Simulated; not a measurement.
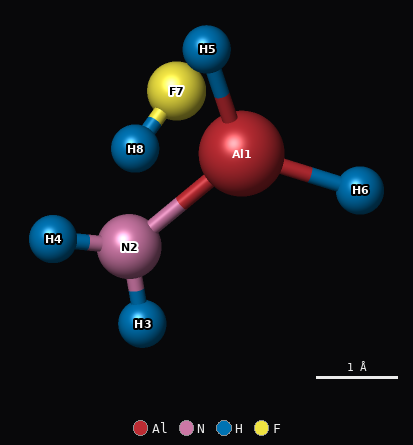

**Figure 1.** The input geometry (ball-and-stick view, seen at a tilt; atoms are numbered from 1 in the order of the input). Sticks mark near contacts. Bond lengths as drawn: Al–H 1.58 Å, Al–N 1.88 Å, F–H 0.93 Å and H–N 1.02 Å.

**Run report: AlNH₅F, geometry relaxation**

AlNH₅F, computed with RKS B3LYP-D4/def2-SVP.

It belongs to a series of runs on one base structure; here: end point A relaxed. Figures and captions count atoms from 1; the log counts them from 0 in places.

Input
```yaml
crystal:
  periodic: [false, false, false]
  atoms:
    - { symbol: Al, position_ang: [0.007891, -0.201474, 0.152406] }
    - { symbol: "N", position_ang: [0.016667, -0.130284, 2.026887] }
    - { symbol: H, position_ang: [-0.790261, -0.402117, 2.583216] }
    - { symbol: H, position_ang: [0.863594, -0.213802, 2.58489] }
    - { symbol: H, position_ang: [1.428193, -0.12769, -0.529241] }
    - { symbol: H, position_ang: [-1.377478, -0.428478, -0.5672] }
    - { symbol: F, position_ang: [-0.315843, 2.578885, 0.834421] }
    - { symbol: H, position_ang: [-0.249764, 2.061461, 1.60682] }
basis:
  gaussian: { orbitals: def2-SVP }
hamiltonian:
  xc: b3lyp
  dispersion: d4
relax:
  f_tol: 0.03
  max_steps: 50
output:
  orbitals: {}
```

Launch command:
```bash
dft run input.yaml --threads 1 --pin off --max-ram 2048MiB --backend cpu --events-out ev --progress --plain --runs-dir out
```

The program's output
```
The last accepted step is kept in [file] (removed where the run ends without a failure and the disk answers)
Engine: dft, x86_64-unknown-linux-gnu
Functional definition: B3LYP
  parameter a0 = 0.2
  parameter ax = 0.72
  parameter ac = 0.81
  exchange = (1 - a0 - ax)*slater_x + ax*b88_x + a0*exact_x
  correlation = (1 - ac)*vwn_rpa_c + ac*lyp_c
740 factors; integrals over basis functions are off by at most 5.4e-4 eV
mean field evaluation 1: about -10873.7024 eV, gradient 6.2e1 eV
mean field evaluation 2: about -10852.5874 eV, gradient 1.0e2 eV
mean field evaluation 4: about -10881.1985 eV, gradient 8.1e0 eV
mean field evaluation 8: about -10881.3021 eV, gradient 2.2e-2 eV
mean field -10881.30208127 eV, -399.8804758751 hartree, gradient 2.0e-5 eV, S^2 0.000000; 0 other end points of the search recorded, 0 dependent functions left out
the calculation of the forces begins
reference -10881.30232666 eV, -399.8804848933 hartree; 17, 17 occupied and 54, 54 virtual orbitals, 740 factors
relax step   1: F+E_penalty+E_count = -10881.45346177 eV  Δ(F+E_penalty+E_count) = +0.000e0 eV  max|allowed force component| = 1.383e0 eV/Å  Δτ_max = 0.0000 Å  (23 SCF iters, accepted)
these checks for a lower state are left out or cut short: starts, cluster_reference, orbital_swaps, neighbouring_geometries, increment
740 factors; integrals over basis functions are off by at most 5.1e-4 eV
mean field evaluation 16: about -10881.5077 eV, gradient 1.3e-1 eV
mean field -10881.51537431 eV, -399.8883142498 hartree, gradient 1.4e-5 eV, S^2 0.000000; 0 other end points of the search recorded, 0 dependent functions left out
[... from here on the field's lines of each further geometry are left out, up to the last ...]
relax step   2: F+E_penalty+E_count = -10881.67314230 eV  Δ(F+E_penalty+E_count) = -2.197e-1 eV  max|allowed force component| = 7.342e-1 eV/Å  Δτ_max = 0.1967 Å  (27 SCF iters, accepted)
relax step   3: F+E_penalty+E_count = -10881.88278496 eV  Δ(F+E_penalty+E_count) = -2.096e-1 eV  max|allowed force component| = 7.869e-1 eV/Å  Δτ_max = 0.1959 Å  (27 SCF iters, accepted)
relax step   4: F+E_penalty+E_count = -10882.08089552 eV  Δ(F+E_penalty+E_count) = -1.981e-1 eV  max|allowed force component| = 8.610e-1 eV/Å  Δτ_max = 0.1952 Å  (24 SCF iters, accepted)
relax step   5: F+E_penalty+E_count = -10882.32664929 eV  Δ(F+E_penalty+E_count) = -2.458e-1 eV  max|allowed force component| = 1.378e0 eV/Å  Δτ_max = 0.1956 Å  (24 SCF iters, accepted)
relax step   6: F+E_penalty+E_count = -10882.75262907 eV  Δ(F+E_penalty+E_count) = -4.260e-1 eV  max|allowed force component| = 1.826e0 eV/Å  Δτ_max = 0.1482 Å  (25 SCF iters, accepted)
relax step   7: F+E_penalty+E_count = -10883.10716657 eV  Δ(F+E_penalty+E_count) = -3.545e-1 eV  max|allowed force component| = 3.718e0 eV/Å  Δτ_max = 0.1953 Å  (27 SCF iters, accepted)
relax step   8: F+E_penalty+E_count = -10883.39210725 eV  Δ(F+E_penalty+E_count) = -2.849e-1 eV  max|allowed force component| = 1.981e0 eV/Å  Δτ_max = 0.2000 Å  (25 SCF iters, accepted)
relax step   9: F+E_penalty+E_count = -10883.49409071 eV  Δ(F+E_penalty+E_count) = -1.020e-1 eV  max|allowed force component| = 1.080e0 eV/Å  Δτ_max = 0.1947 Å  (24 SCF iters, accepted)
relax step  10: F+E_penalty+E_count = -10883.50751735 eV  Δ(F+E_penalty+E_count) = -1.343e-2 eV  max|allowed force component| = 6.451e-1 eV/Å  Δτ_max = 0.1680 Å  (25 SCF iters, accepted)
relax step  11: F+E_penalty+E_count = -10883.53221542 eV  Δ(F+E_penalty+E_count) = -2.470e-2 eV  max|allowed force component| = 5.667e-1 eV/Å  Δτ_max = 0.0841 Å  (22 SCF iters, accepted)
relax step  12: F+E_penalty+E_count = -10883.54034735 eV  Δ(F+E_penalty+E_count) = -8.132e-3 eV  max|allowed force component| = 2.045e-1 eV/Å  Δτ_max = 0.0347 Å  (25 SCF iters, accepted)
the calculation of the forces begins
reference -10883.38204009 eV, -399.9569129521 hartree; 17, 17 occupied and 54, 54 virtual orbitals, 741 factors
relax step  13: F+E_penalty+E_count = -10883.54311970 eV  Δ(F+E_penalty+E_count) = -2.772e-3 eV  max|allowed force component| = 1.016e-2 eV/Å  Δτ_max = 0.0263 Å  (25 SCF iters, accepted)
```

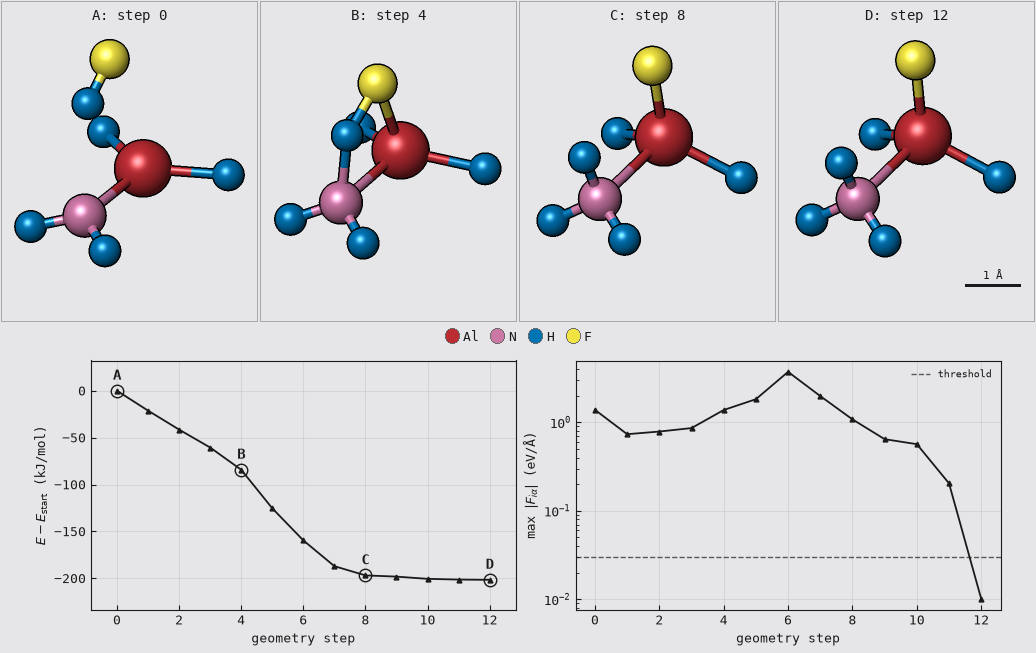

**Figure 2.** Frames of the relaxation (ball-and-stick view, seen at a tilt) above the curves, on which the letters mark them (the first geometry is step 0 here and step 1 in the log).

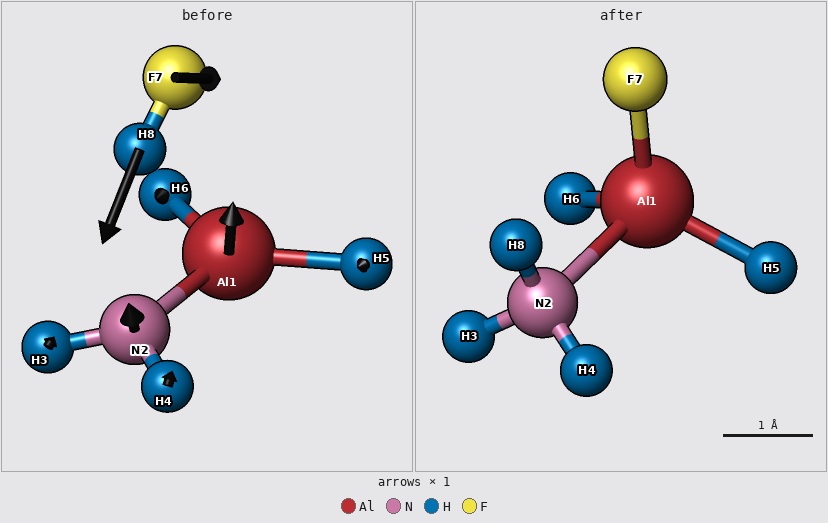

**Figure 3.** Before (left) and after (right) the relaxation, at one scale (ball-and-stick view, seen at a tilt). The black arrows give the displacements, at true length. The energy falls by 201.6 kJ/mol in 12 geometry steps. Largest force component: 1.4 eV/Å at the start, 0.01 eV/Å at the end. H8 moves most after the best rigid fit: 1.17 Å. By element the largest moves are H 1.17 Å, F 0.91 Å, Al 0.65 Å, N 0.39 Å. Among the contacts that change: F7–H8 0.932 → 2.519 Å, N2–H8 2.247 → 1.025 Å, Al1–F7 2.881 → 1.699 Å, Al1–N2 1.876 → 2.074 Å. New bonds form: Al1–F7 (2.88 → 1.70 Å), N2–H8 (2.25 → 1.02 Å). Bonds break: F7–H8 (0.93 → 2.52 Å). Among the angles that change: N2–Al1–H6 117.7° → 102.1°, N2–Al1–H5 115.2° → 102.3°, Al1–N2–H4 123.3° → 114.2°. (Atoms are counted from 1 in the order of the input.)

```
741 factors; integrals over basis functions are off by at most 1.0e-3 eV
mean field -10883.38179838 eV, -399.9569040693 hartree, gradient 5.4e-6 eV, S^2 0.000000; 1 other end points of the search recorded, 0 dependent functions left out
the calculation of the forces begins
reference -10883.38204009 eV, -399.9569129521 hartree; 17, 17 occupied and 54, 54 virtual orbitals, 741 factors
Total energy: -10883.54336141 eV, -399.9628414012 hartree
Atom 0 at    -0.051789     0.447685     0.008893 Å, force    -0.003868    -0.001153    -0.002403 eV/Å
Atom 1 at    -0.039958     0.237306     2.072236 Å, force     0.000646     0.004930    -0.003733 eV/Å
Atom 2 at    -0.784610    -0.359000     2.440486 Å, force    -0.002556     0.001717     0.000869 eV/Å
Atom 3 at     0.849111    -0.093445     2.454555 Å, force    -0.001765     0.003241    -0.002635 eV/Å
Atom 4 at     1.399775    -0.071340    -0.394186 Å, force    -0.002982     0.004794     0.005225 eV/Å
Atom 5 at    -1.370703    -0.348633    -0.399333 Å, force     0.005837     0.005944     0.004128 eV/Å
Atom 6 at    -0.222356     2.135848     0.087964 Å, force     0.000682    -0.009312    -0.001875 eV/Å
Atom 7 at    -0.196471     1.188079     2.421583 Å, force     0.004007    -0.010161     0.000424 eV/Å
Dipole moment:     0.032527    -0.360325     1.141187 e Å
```

Trajectory as extended XYZ (Å, eV, eV/Å), 13 frames, from step=1 to step=13
```
8
Properties=species:S:1:pos:R:3:forces:R:3 step=1 energy=-10881.45346
Al    0.0079   -0.2015    0.1524    0.0677   0.3349   1.3611
N     0.0167   -0.1303    2.0269   -0.1249   0.2875  -1.3835
H    -0.7903   -0.4021    2.5832   -0.0040   0.0018   0.0369
H     0.8636   -0.2138    2.5849   -0.0061  -0.0062  -0.0330
H     1.4282   -0.1277   -0.5292   -0.0016   0.0004  -0.0236
H    -1.3775   -0.4285   -0.5672   -0.0076  -0.0071   0.0456
F    -0.3158    2.5789    0.8344    0.0001  -0.0493  -0.3717
H    -0.2498    2.0615    1.6068    0.0765  -0.5620   0.3681
8
Properties=species:S:1:pos:R:3:forces:R:3 step=2 energy=-10881.67314
Al    0.0055   -0.1090    0.1792   -0.0331   0.3724   0.3478
N    -0.0010   -0.0257    2.0146   -0.0307   0.1629  -0.2876
H    -0.7973   -0.3554    2.5596    0.0293   0.0471  -0.0202
H     0.8489   -0.1695    2.5597   -0.0423   0.0304  -0.0365
H     1.4228   -0.0882   -0.5168   -0.0072   0.0172   0.0152
H    -1.3760   -0.3918   -0.5324    0.0074   0.0070   0.0353
F    -0.2987    2.4089    0.8329   -0.0071   0.0971  -0.6954
H    -0.2212    1.8672    1.5954    0.0838  -0.7342   0.6414
8
Properties=species:S:1:pos:R:3:forces:R:3 step=3 energy=-10881.88278
Al   -0.0088    0.0252    0.2005   -0.0361   0.3427  -0.5513
N    -0.0112    0.0524    2.0207   -0.0029   0.0885   0.5823
H    -0.7954   -0.3241    2.5509   -0.0451   0.0075   0.0088
H     0.8397   -0.1435    2.5473    0.0053   0.0427  -0.0121
H     1.4111   -0.0457   -0.4982   -0.0364   0.0652   0.0515
H    -1.3742   -0.3544   -0.5080    0.0242   0.0665   0.0609
F    -0.2656    2.2226    0.7820   -0.0060  -0.0178  -0.7869
H    -0.2126    1.7040    1.5969    0.0970  -0.5953   0.6468
8
Properties=species:S:1:pos:R:3:forces:R:3 step=4 energy=-10882.08090
Al   -0.0216    0.1473    0.2009   -0.0445  -0.0180  -0.8610
N    -0.0203    0.0953    2.0473   -0.0648   0.2730   0.7641
H    -0.8015   -0.3208    2.5630    0.1223   0.1323  -0.1011
H     0.8362   -0.1287    2.5576   -0.0597   0.0521  -0.0292
H     1.4016    0.0061   -0.4820   -0.0084   0.0382   0.0508
H    -1.3759   -0.3047   -0.4875    0.0100   0.0229   0.0423
F    -0.2518    2.0547    0.6834    0.0255   0.1533  -0.2831
H    -0.1839    1.5872    1.6096    0.0196  -0.6539   0.4173
8
Properties=species:S:1:pos:R:3:forces:R:3 step=5 energy=-10882.32665
Al   -0.0311    0.1987    0.1585    0.0543  -0.1249  -0.9476
N    -0.0284    0.1649    2.0557    0.2690   0.4443   0.2276
H    -0.7910   -0.2569    2.5564   -0.6211  -0.1968   0.3378
H     0.8229   -0.0753    2.5561    0.2180   0.1231   0.0791
H     1.4079    0.0335   -0.4825   -0.0095  -0.1147   0.0284
H    -1.3919   -0.2860   -0.4909    0.0274  -0.0966   0.0382
F    -0.2229    1.9558    0.6665   -0.1842   1.2973  -1.1414
H    -0.1824    1.4019    1.6722    0.2461  -1.3316   1.3779
8
Properties=species:S:1:pos:R:3:forces:R:3 step=6 energy=-10882.75263
Al   -0.0324    0.2545    0.1142   -0.1836   1.1390  -0.6572
N    -0.0290    0.1713    2.0577   -0.3642   1.0194   0.3381
H    -0.8172   -0.2635    2.5690    0.3291   0.4812  -0.3474
H     0.8313   -0.0695    2.5606   -0.0893   0.2626  -0.1237
H     1.4085   -0.0130   -0.4962   -0.0296  -0.0271   0.1131
H    -1.3772   -0.3302   -0.4948    0.0450  -0.0296   0.0977
F    -0.2474    2.0641    0.5873    0.1500  -1.0199  -0.5851
H    -0.1537    1.3228    1.7943    0.1426  -1.8255   1.1645
8
Properties=species:S:1:pos:R:3:forces:R:3 step=7 energy=-10883.10717
Al   -0.0442    0.3532    0.0648   -0.0864   0.2133  -0.6685
N    -0.0433    0.2186    2.0701    1.2653  -3.7185   0.4886
H    -0.8067   -0.2296    2.5519   -0.5936   0.0540   0.1788
H     0.8234   -0.0443    2.5554   -0.1810   0.2880  -0.2208
H     1.4054   -0.0319   -0.4944   -0.1343   0.0833   0.1471
H    -1.3695   -0.3491   -0.4912    0.1106   0.0880   0.1136
F    -0.2494    2.0439    0.5147    0.0579  -0.1228  -0.8341
H    -0.1327    1.1757    1.9209   -0.4385   3.1146   0.7953
8
Properties=species:S:1:pos:R:3:forces:R:3 step=8 energy=-10883.39211
Al   -0.0442    0.3998    0.0626    0.0043   0.1171  -0.5995
N    -0.0342    0.2191    2.0643    0.5785  -1.9806   0.1156
H    -0.7837   -0.3169    2.4967   -0.2044   0.0935   0.0650
H     0.8416   -0.0278    2.5347   -0.0659   0.1364  -0.1119
H     1.3594   -0.0863   -0.4750    0.2064   0.0525   0.0537
H    -1.3403   -0.3364   -0.4604   -0.2046  -0.0238   0.0604
F    -0.2216    2.0891    0.3592    0.0313  -0.0886  -0.2418
H    -0.1941    1.1960    2.1101   -0.3455   1.6934   0.6584
8
Properties=species:S:1:pos:R:3:forces:R:3 step=9 energy=-10883.49409
Al   -0.0405    0.4275    0.0205   -0.0288   0.1103  -0.1286
N    -0.0305    0.2211    2.0437   -0.4990   0.7583   0.7845
H    -0.7741   -0.3702    2.4488    0.3044   0.2426  -0.1565
H     0.8527   -0.0259    2.4979   -0.0020  -0.0489  -0.0582
H     1.3789   -0.1167   -0.4502    0.0463   0.1028   0.0060
H    -1.3634   -0.3427   -0.4166   -0.0497   0.0574  -0.0036
F    -0.2022    2.1192    0.2503    0.0400  -0.1426  -0.2218
H    -0.2379    1.2242    2.2978    0.1888  -1.0799  -0.2218
8
Properties=species:S:1:pos:R:3:forces:R:3 step=10 energy=-10883.50752
Al   -0.0376    0.4020    0.0345   -0.1280   0.6451  -0.3008
N    -0.0600    0.2265    2.0911    0.1594  -0.1766  -0.1020
H    -0.8013   -0.3560    2.4913    0.0537   0.0584  -0.0556
H     0.8407   -0.0967    2.4559   -0.0799   0.0599   0.0934
H     1.4123   -0.0080   -0.4590    0.0754  -0.2475   0.1491
H    -1.3735   -0.3286   -0.3974   -0.0627  -0.2028   0.0216
F    -0.1925    2.1036    0.0833   -0.0300  -0.1739   0.1368
H    -0.2051    1.1938    2.3926    0.0121   0.0375   0.0576
8
Properties=species:S:1:pos:R:3:forces:R:3 step=11 energy=-10883.53221
Al   -0.0493    0.4651    0.0153    0.0037  -0.5667  -0.1744
N    -0.0410    0.2302    2.0765   -0.2564   0.3529   0.2382
H    -0.7806   -0.3806    2.4473    0.1790   0.1175  -0.1174
H     0.8508   -0.0784    2.4670    0.0670  -0.0868  -0.0095
H     1.3880   -0.0754   -0.4149    0.0151   0.0217   0.0643
H    -1.3655   -0.3414   -0.3997    0.0147   0.0472   0.0520
F    -0.2067    2.1372    0.0532   -0.0460   0.4316   0.0856
H    -0.2127    1.1798    2.4474    0.0229  -0.3174  -0.1388
8
Properties=species:S:1:pos:R:3:forces:R:3 step=12 energy=-10883.54035
Al   -0.0524    0.4466   -0.0042    0.0024   0.1459   0.2045
N    -0.0403    0.2477    2.0736   -0.0058  -0.0850  -0.0753
H    -0.7810   -0.3627    2.4263   -0.0049   0.0060   0.0249
H     0.8493   -0.0886    2.4488    0.0104   0.0054   0.0110
H     1.3970   -0.0783   -0.3928    0.0317  -0.0095  -0.0292
H    -1.3704   -0.3529   -0.3931   -0.0322  -0.0074  -0.0299
F    -0.2167    2.1373    0.0864   -0.0029  -0.0703  -0.0653
H    -0.2025    1.1874    2.4472    0.0013   0.0147  -0.0406
8
Properties=species:S:1:pos:R:3:forces:R:3 step=13 energy=-10883.54312
Al   -0.0518    0.4477    0.0089   -0.0039  -0.0012  -0.0024
N    -0.0400    0.2373    2.0722    0.0006   0.0049  -0.0037
H    -0.7846   -0.3590    2.4405   -0.0026   0.0017   0.0009
H     0.8491   -0.0934    2.4546   -0.0018   0.0032  -0.0026
H     1.3998   -0.0713   -0.3942   -0.0030   0.0048   0.0052
H    -1.3707   -0.3486   -0.3993    0.0058   0.0059   0.0041
F    -0.2224    2.1358    0.0880    0.0007  -0.0093  -0.0019
H    -0.1965    1.1881    2.4216    0.0040  -0.0102   0.0004
```

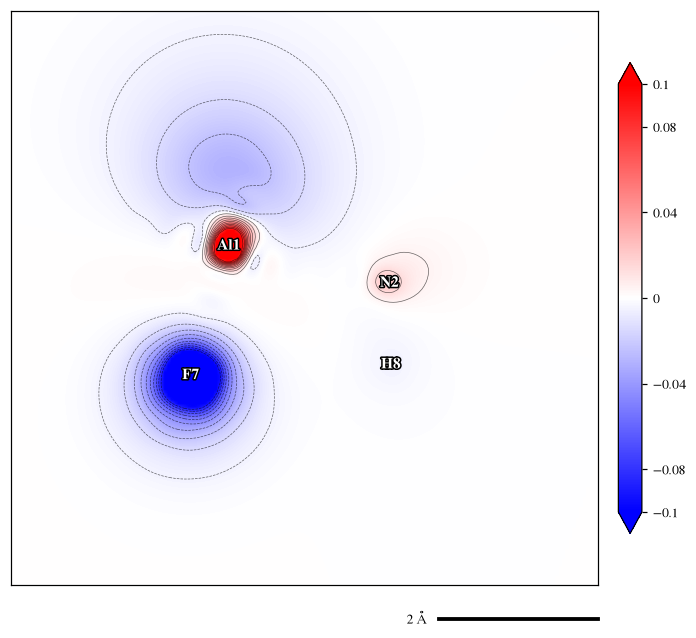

**Figure 4.** The HOMO on the plane of atoms Al1, N2 and H8 (values in Å⁻³ᐟ²; the overall sign is arbitrary). By Hirshfeld shares it lies mainly on Al1 (30 %), H6 (30 %) and H5 (30 %). Its energy is −7.23 eV.

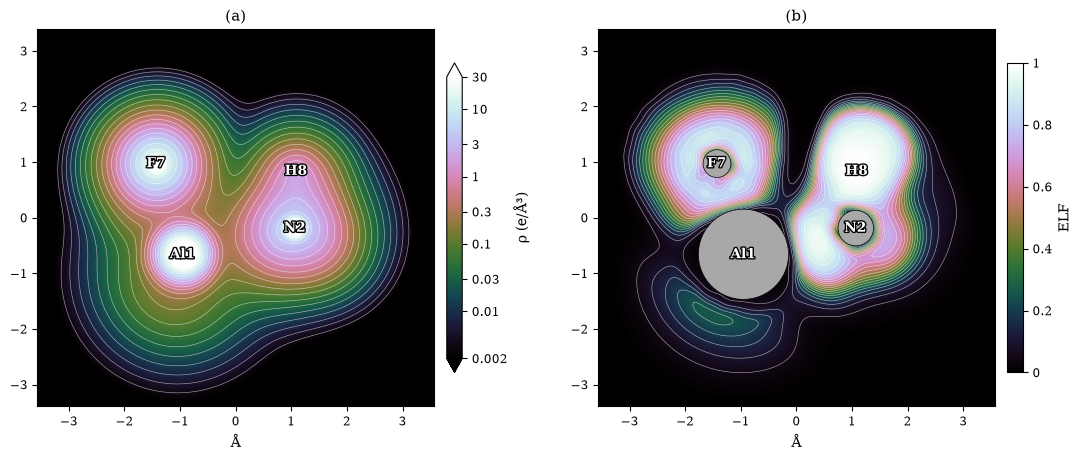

**Figure 5.** (a) electron density; (b) ELF on the plane of atoms N2, Al1 and F7. Grey discs, where drawn, cover atomic cores. Al–F (1.70 Å): ρ is about 0.74 e/Å³ halfway; the ELF peaks at about 0.85 in the valence shell of F, 0.6 Å from its nucleus, and is about 0.30 at the midpoint. Al–N (2.07 Å): ρ at the midpoint is about 0.46 e/Å³; the ELF peaks at about 0.95 in the valence shell of N, 0.7 Å from its nucleus, and is about 0.75 at the midpoint.

Results in brief

```tsv
quantity	value
outcome	converged
total energy	−10883.5434 eV
mean-field energy	−10883.3820 eV
largest force (length of the vector) at the end	0.011 eV/Å
hardware	1 thread of Intel Xeon (Granite Rapids), 32 GiB of memory available, shared host
wall time	16 s
peak memory	0.15 GiB
```
